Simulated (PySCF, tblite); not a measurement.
# C7H8P2S: geometry, infrared bands and NMR shifts

Aim: predict the infrared bands and NMR shifts of C7H8P2S (`C#CP(C)/C=C\[P@@H](=S)C#C`).

Programs: tblite 0.8.0 and PySCF 2.14.0, with density-fitted response routines of our own. Each step states its level of theory. These are calculated values for one molecule in the gas phase, unless marked as measured. Atoms count from 0, in the outputs and in this text.

## (1) The molecule as given

18 atoms, charge 0, multiplicity 1; geometry from: force field or distance geometry start.

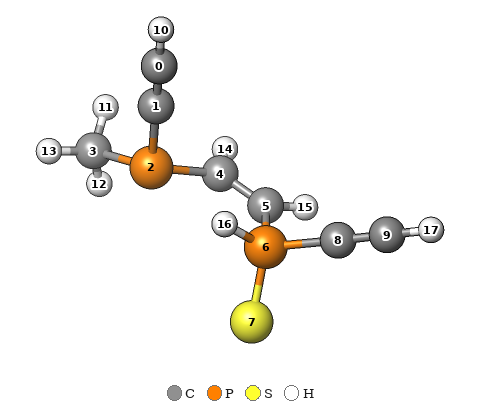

The starting geometry (carbon grey, phosphorus orange, sulfur yellow, hydrogen white), atoms numbered; sticks join atoms by distance.

## (2) Optimising the geometry with GFN2-xTB

Job settings and geometry (Å):

```
{"job": {"kind": "relax", "xc": "GFN2-xTB", "basis": "xTB"}, "charge": 0, "multiplicity": 1}
C     -2.268100     1.731900     1.293400
C     -1.914500     0.790800     0.635500
P     -1.363800    -0.648600    -0.352600
C     -2.813200    -1.293400    -1.357700
C     -0.124300    -0.121100    -1.583600
C      1.176000    -0.091300    -1.344600
P      1.891100    -0.558400     0.228900
S      2.544100    -2.178500     0.196600
C      3.230300     0.576000     0.515500
C      4.124800     1.356800     0.689700
H     -2.611700     2.568600     1.867300
H     -3.190500    -0.424000    -1.935100
H     -2.378300    -1.994600    -2.080700
H     -3.580500    -1.750600    -0.726800
H     -0.460300     0.199100    -2.591200
H      1.858000     0.232200    -2.107500
H      0.946300    -0.441300     1.273600
H      4.925800     2.052800     0.838000
```

On the command line:

```console
> OMP_NUM_THREADS=1 python probes_run.py task.json out
```

One launch serves the whole session: the jobs run in the order shown.

**Question.** This job is followed by: GFN2-xTB harmonic vibrations, gas phase; GIAO PBE0/pcSseg-1 NMR shielding, non-relativistic, gas phase. What will the session give for the following? strongest single infrared mode (GFN2-xTB); zero-point energy (GFN2-xTB); ¹³C shifts against TMS (PBE0/pcSseg-1); ¹H shifts against TMS (PBE0/pcSseg-1, means over atoms taken as alike); ³¹P shifts against H3PO4 (PBE0/pcSseg-1); ³³S shifts against CS2 (PBE0/pcSseg-1).

**Answer**, as computed:

```
                                                              quantity                                             value
                             strongest single infrared mode (GFN2-xTB)                             2232 cm⁻¹, 148 km/mol
                                          zero-point energy (GFN2-xTB)                                     73.9 kcal/mol
                                ¹³C shifts against TMS (PBE0/pcSseg-1)  157.3, 152.0, 101.5, 101.3, 89.5, 83.7, 14.5 ppm
¹H shifts against TMS (PBE0/pcSseg-1, means over atoms taken as alike)            8.51, 7.10, 6.92, 2.56, 2.43, 1.49 ppm
                              ³¹P shifts against H3PO4 (PBE0/pcSseg-1)                                  -47.3, -96.5 ppm
                                ³³S shifts against CS2 (PBE0/pcSseg-1)                                          -235 ppm
```

In words: Relaxing lowered the energy by 1.642 eV in 81 steps; the close pair that moved most is P6–S7, from 1.747 to 1.931 Å. All 48 modes are real, so the xTB geometry is a minimum. The strongest single mode, at 2232 cm⁻¹, moves mainly H16. GFN2-xTB is a fitted tight-binding method: band positions and strengths are rough. Its intensities can rank the bands wrongly.

Wall-clock times with 18 atoms in the input: PBE0/pcSseg-1 NMR shielding in PySCF, 76 s, on one thread of Arm Neoverse V1. The hosts were shared, so the times are rough.
